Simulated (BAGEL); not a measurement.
# BH2Cl (SMILES BCl): levels of theory compared

Aim: a comparison of 4 runs (B3LYP/6-31G*, B3LYP/def2-TZVP, PBE0/def2-TZVP, RI-MP2/def2-TZVP) of BH2Cl. 

The calculation is run with BAGEL 1.2.2.

13 further runs of the same task are left out: 13 set aside as unsound or not needed.

### 1 The molecule

BH2Cl has 4 atoms, charge 0, and is taken as a singlet. SMILES: `BCl`. Geometry: relaxed at PBE0-D4/def2-TZVP.

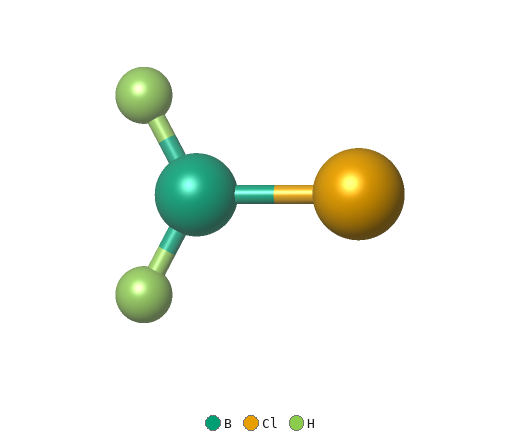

The structure, seen from a chosen angle (boron teal, chlorine amber, hydrogen green).

### 2 The energy at B3LYP/6-31G(d) (density fitting with qzvpp-jkfit, spherical functions) (run 1)

Input file job.json:

```json
{ "bagel" : [

{
  "title" : "molecule",
  "basis" : "6-31gs.json",
  "df_basis" : "qzvpp-jkfit",
  "angstrom" : true,
  "geometry" : [
    { "atom" : "B", "xyz" : [   -0.116700,    0.021700,   -0.075300 ] },
    { "atom" : "Cl", "xyz" : [    1.365000,   -0.395300,    0.721200 ] },
    { "atom" : "H", "xyz" : [   -1.106200,   -0.559500,    0.240400 ] },
    { "atom" : "H", "xyz" : [   -0.086600,    0.872800,   -0.906600 ] }
  ]
},
{ "title" : "ks", "xc_func" : "b3lyp" },
{ "title" : "print", "file" : "orbitals.molden", "orbitals" : true }

]}
```

The basis set 6-31G* is read from a file made from the Basis Set Exchange's data (not shown).

Launch:

```
$ BAGEL_NUM_THREADS=1 BAGEL job.json > job.out
```

What it wrote:

```text
* using 1 threads per process

  ===============================================================
  ===============================================================

  *** Geometry ***

  { "atom" : "B", "xyz" : [     -0.220531,      0.041007,     -0.142296 ] },
  { "atom" : "Cl", "xyz" : [      2.579476,     -0.747009,      1.362870 ] },
  { "atom" : "H", "xyz" : [     -2.090415,     -1.057302,      0.454290 ] },
  { "atom" : "H", "xyz" : [     -0.163650,      1.649353,     -1.713226 ] },

  Number of auxiliary basis functions:      239

  Since a DF basis is specified, we compute 2- and 3-index integrals:
    o Being stored without compression. Storage requirement is 0.002 GB

  Number of basis functions:       36
  Number of electrons      :       24

    * METHOD: MOLECULE                             0.06

  *** Kohn-Sham DFT ***

    * Removing 5310 points whose weight is below 1.00e-10
    * Grid points: 54314

  === Nuclear Repulsion ===
    37.7830159821

       - DIIS with orbital gradients will be used.

  === KS iteration (b3lyp / 6-31gs.json) ===
      0       -470.46121314          0.09892250           0.10
      1       -468.12626531          0.20819220           0.08
      2       -470.84766795          0.14763783           0.07
      3       -482.20265325          0.12427852           0.07
      4       -485.79513440          0.05182850           0.07
      5       -485.15322114          0.08449630           0.07
      6       -485.51389983          0.07325340           0.09
      7       -486.08657474          0.03519995           0.09
      8       -486.26497985          0.00182909           0.09
      9       -486.26559640          0.00025117           0.08
     10       -486.26561053          0.00005578           0.08
     11       -486.26561122          0.00000569           0.11
     12       -486.26561122          0.00000172           0.08
     13       -486.26561122          0.00000010           0.10
     14       -486.26561122          0.00000001           0.10
    * SCF iteration converged.

    * Permanent dipole moment:
           (    0.221734,    -0.062443,     0.119239) a.u.

    * METHOD: KS                                   1.44

    * METHOD: PRINT                                0.01

  ===============================================================
```

Wall time 1.8 s (1 thread of Intel Xeon Platinum 8488C (Sapphire Rapids), shared host); peak memory 0.13 GiB.

### 3 A single-point energy at B3LYP/def2-TZVP (density fitting with qzvpp-jkfit) (run 2)

Input file calc.json:

```json
{ "bagel": [

{
  "title": "molecule",
  "basis": "def2-tzvp.json",
  "df_basis": "qzvpp-jkfit",
  "angstrom": true,
  "geometry": [
    { "atom": "B", "xyz": [      -0.116700,       0.021700,      -0.075300 ] },
    { "atom": "Cl", "xyz": [       1.365000,      -0.395300,       0.721200 ] },
    { "atom": "H", "xyz": [      -1.106200,      -0.559500,       0.240400 ] },
    { "atom": "H", "xyz": [      -0.086600,       0.872800,      -0.906600 ] }
  ]
},

{ "title": "ks", "xc_func": "b3lyp" },

{ "title": "print", "file": "orbitals.molden", "orbitals": true }

]}
```

The basis set def2-TZVP is read from a file made from the Basis Set Exchange's data (not shown).

Launch:

```
$ BAGEL_NUM_THREADS=1 BAGEL calc.json > calc.out
```

What it wrote:

```text
* using 1 threads per process

  ===============================================================
  ===============================================================

  *** Geometry ***

  { "atom" : "B", "xyz" : [     -0.220531,      0.041007,     -0.142296 ] },
  { "atom" : "Cl", "xyz" : [      2.579476,     -0.747009,      1.362870 ] },
  { "atom" : "H", "xyz" : [     -2.090415,     -1.057302,      0.454290 ] },
  { "atom" : "H", "xyz" : [     -0.163650,      1.649353,     -1.713226 ] },

  Number of auxiliary basis functions:      239

  Since a DF basis is specified, we compute 2- and 3-index integrals:
    o Being stored without compression. Storage requirement is 0.012 GB

  Number of basis functions:       80
  Number of electrons      :       24

    * METHOD: MOLECULE                             0.08

  *** Kohn-Sham DFT ***

    * Removing 5310 points whose weight is below 1.00e-10
    * Grid points: 54314

  === Nuclear Repulsion ===
    37.7830159821

       - DIIS with orbital gradients will be used.

  === KS iteration (b3lyp / def2-tzvp.json) ===
      0       -418.36990877          0.24321663           0.20
      1       -349.52166451          0.61185783           0.19
      2       -406.54933571          0.23819643           0.21
      3       -352.54839954          0.33492779           0.22
      4       -483.33100364          0.07552407           0.23
      5       -486.24408070          0.01747624           0.19
      6       -486.29438639          0.00854228           0.19
      7       -486.30848048          0.00290947           0.20
      8       -486.31070141          0.00040843           0.18
      9       -486.31073600          0.00010468           0.18
     10       -486.31073970          0.00000788           0.18
     11       -486.31073972          0.00000148           0.18
     12       -486.31073972          0.00000039           0.17
     13       -486.31073972          0.00000007           0.19
     14       -486.31073972          0.00000003           0.20
     15       -486.31073972          0.00000001           0.18
     16       -486.31073972          0.00000000           0.18
    * SCF iteration converged.

    * Permanent dipole moment:
           (    0.173076,    -0.048759,     0.093088) a.u.

    * METHOD: KS                                   3.60

    * METHOD: PRINT                                0.01

  ===============================================================
```

It took 4.2 s on 1 thread of Intel Xeon Platinum 8488C (Sapphire Rapids), shared host; peak memory 0.22 GiB.

### 4 The energy at PBE0/def2-TZVP (density fitting with qzvpp-jkfit) (run 3)

Input file input.json:

```json
{ "bagel": [

{
  "title": "molecule",
  "basis": "def2-tzvp.json",
  "df_basis": "qzvpp-jkfit",
  "angstrom": true,
  "geometry": [
    { "atom": "B", "xyz": [   -0.116700,    0.021700,   -0.075300 ] },
    { "atom": "Cl", "xyz": [    1.365000,   -0.395300,    0.721200 ] },
    { "atom": "H", "xyz": [   -1.106200,   -0.559500,    0.240400 ] },
    { "atom": "H", "xyz": [   -0.086600,    0.872800,   -0.906600 ] }
  ]
},
{ "title": "ks", "xc_func": "pbe0" },
{ "title": "print", "file": "orbitals.molden", "orbitals": true }

]}
```

The basis set def2-TZVP is read from a file made from the Basis Set Exchange's data (not shown).

Launch:

```
$ BAGEL_NUM_THREADS=1 BAGEL input.json > input.out
```

What it wrote:

```text
* using 1 threads per process

  ===============================================================
  ===============================================================

  *** Geometry ***

  { "atom" : "B", "xyz" : [     -0.220531,      0.041007,     -0.142296 ] },
  { "atom" : "Cl", "xyz" : [      2.579476,     -0.747009,      1.362870 ] },
  { "atom" : "H", "xyz" : [     -2.090415,     -1.057302,      0.454290 ] },
  { "atom" : "H", "xyz" : [     -0.163650,      1.649353,     -1.713226 ] },

  Number of auxiliary basis functions:      239

  Since a DF basis is specified, we compute 2- and 3-index integrals:
    o Being stored without compression. Storage requirement is 0.012 GB

  Number of basis functions:       80
  Number of electrons      :       24

    * METHOD: MOLECULE                             0.09

  *** Kohn-Sham DFT ***

    * Removing 5310 points whose weight is below 1.00e-10
    * Grid points: 54314

  === Nuclear Repulsion ===
    37.7830159821

       - DIIS with orbital gradients will be used.

  === KS iteration (pbe0 / def2-tzvp.json) ===
      0       -418.11350898          0.24326748           0.18
      1       -353.95202936          0.52573183           0.18
      2       -407.23163145          0.23750655           0.18
      3       -461.36448341          0.28787825           0.19
      4       -473.03024121          0.18068983           0.19
      5       -482.06414524          0.11243988           0.19
      6       -485.82438687          0.03053075           0.18
      7       -485.64896049          0.04078793           0.19
      8       -486.06018524          0.01029022           0.17
      9       -486.09477122          0.00076272           0.17
     10       -486.09496016          0.00005086           0.19
     11       -486.09496140          0.00000775           0.20
     12       -486.09496143          0.00000170           0.20
     13       -486.09496143          0.00000059           0.24
     14       -486.09496143          0.00000027           0.25
     15       -486.09496143          0.00000005           0.24
     16       -486.09496143          0.00000004           0.25
     17       -486.09496143          0.00000000           0.25
    * SCF iteration converged.

    * Permanent dipole moment:
           (    0.180452,    -0.050829,     0.097049) a.u.

    * METHOD: KS                                   3.96

    * METHOD: PRINT                                0.02

  ===============================================================
```

Run time: 4.5 s. Hardware: 1 thread of Intel Xeon Platinum 8488C (Sapphire Rapids), shared host; peak memory 0.22 GiB.

### 5 The energy at RI-MP2/def2-TZVP (density fitting with qzvpp-jkfit) (run 4)

Input file job.json:

```json
{ "bagel": [

{
  "title": "molecule",
  "basis": "def2-tzvp.json",
  "df_basis": "qzvpp-jkfit",
  "angstrom": "true",
  "geometry": [
    { "atom": "B", "xyz": [      -0.116700,       0.021700,      -0.075300 ] },
    { "atom": "Cl", "xyz": [       1.365000,      -0.395300,       0.721200 ] },
    { "atom": "H", "xyz": [      -1.106200,      -0.559500,       0.240400 ] },
    { "atom": "H", "xyz": [      -0.086600,       0.872800,      -0.906600 ] }
  ]
},

{
  "title": "hf"
},

{
  "title": "mp2",
  "ncore": 6
}

]}
```

The basis set def2-TZVP is read from a file made from the Basis Set Exchange's data (not shown).

Launch:

```
$ BAGEL_NUM_THREADS=1 BAGEL job.json > job.out
```

What it wrote:

```text
* using 1 threads per process

  ===============================================================
  ===============================================================

  *** Geometry ***

  { "atom" : "B", "xyz" : [     -0.220531,      0.041007,     -0.142296 ] },
  { "atom" : "Cl", "xyz" : [      2.579476,     -0.747009,      1.362870 ] },
  { "atom" : "H", "xyz" : [     -2.090415,     -1.057302,      0.454290 ] },
  { "atom" : "H", "xyz" : [     -0.163650,      1.649353,     -1.713226 ] },

  Number of auxiliary basis functions:      239

  Since a DF basis is specified, we compute 2- and 3-index integrals:
    o Being stored without compression. Storage requirement is 0.012 GB

  Number of basis functions:       80
  Number of electrons      :       24

    * METHOD: MOLECULE                             0.11

  *** RHF ***

  === Nuclear Repulsion ===
    37.7830159821

      * DIIS with orbital gradients will be used.

  === RHF iteration (def2-tzvp.json) ===
      0       -485.34886054          0.01144102           0.02
      1       -485.38445570          0.00438628           0.02
      2       -485.38938857          0.00130079           0.02
      3       -485.38996729          0.00017451           0.02
      4       -485.38998203          0.00006890           0.02
      5       -485.38998502          0.00001639           0.02
      6       -485.38998520          0.00000449           0.02
      7       -485.38998521          0.00000106           0.02
      8       -485.38998521          0.00000030           0.02
      9       -485.38998521          0.00000006           0.02
     10       -485.38998521          0.00000002           0.02
     11       -485.38998521          0.00000001           0.02
    * SCF iteration converged.

    * Permanent dipole moment:
           (    0.296074,    -0.083368,     0.159206) a.u.

    * METHOD: HF                                   0.38

  *** RHF ***

  === Nuclear Repulsion ===
    37.7830159821

      * DIIS with orbital gradients will be used.

  === RHF iteration (def2-tzvp.json) ===
      0       -485.38998521          0.00000000           0.02
    * SCF iteration converged.

    * Permanent dipole moment:
           (    0.296074,    -0.083368,     0.159207) a.u.

  === DF-MP2 calculation ===

    * freezing 6 orbitals
    * 3-index integral transformation done
    * assembly done

      MP2 correlation energy:   -0.2858290913      0.01

      MP2 total energy:       -485.6758143042

    * METHOD: MP2                                  0.07

  ===============================================================
```

It took 0.85 s on 1 thread of Intel Xeon Platinum 8488C (Sapphire Rapids), shared host.

### 6 The series

| run | level | frozen core orbitals | energy (Eh) | dipole moment (D) | HOMO energy (eV) | LUMO energy (eV) | wall time |
| --- | --- | --- | --- | --- | --- | --- | --- |
| 1 | B3LYP/6-31G* (density fitting with qzvpp-jkfit, spherical functions) | – | -486.265611 | 0.66 | -8.31 | -1.76 | 1.8 s |
| 2 | B3LYP/def2-TZVP (density fitting with qzvpp-jkfit) | – | -486.310740 | 0.51 | -8.42 | -2.04 | 4.2 s |
| 3 | PBE0/def2-TZVP (density fitting with qzvpp-jkfit) | – | -486.094961 | 0.54 | -8.65 | -1.82 | 4.5 s |
| 4 | RI-MP2/def2-TZVP (density fitting with qzvpp-jkfit) | 6 | -485.675814 | – | – | – | 0.85 s |

### 7 What came out

| quantity | value |
| --- | --- |
| run 4: total energy | -485.67581 Eh |
| run 4: correlation energy (6 core orbitals frozen) | -285.8 mEh |

In words: Over runs 1, 2, 3 the dipole moment (its size) runs from 0.51 D (B3LYP/def2-TZVP) to 0.66 D (B3LYP/6-31G*). Over runs 1, 2, 3 the HOMO–LUMO gap runs from 6.38 eV (B3LYP/def2-TZVP) to 6.83 eV (PBE0/def2-TZVP). Totals of different functionals can't be ranked against each other. All runs together took 11 s, the longest 4.5 s.
